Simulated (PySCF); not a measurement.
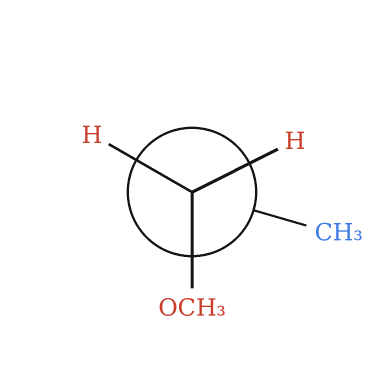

A Newman projection along the Ge–O bond, germanium in front; angles are drawn as computed, but eclipsed bonds slightly apart. Geometry: a frame of a GFN2-xTB molecular-dynamics simulation, not a minimum.

**Which molecule is it?**

C2H8GeO2, C[O][GeH2][O]C

**What is the torsion angle from the front OCH3 to the back CH3? The sign is positive where the front bond must turn clockwise to cover the back bond.**

−74°, synclinal (gauche).

Timing: the PBE0/pcSseg-1 NMR shielding run behind this (13 atoms in its input) needed 33 s (wall time) on one thread (processor not recorded).
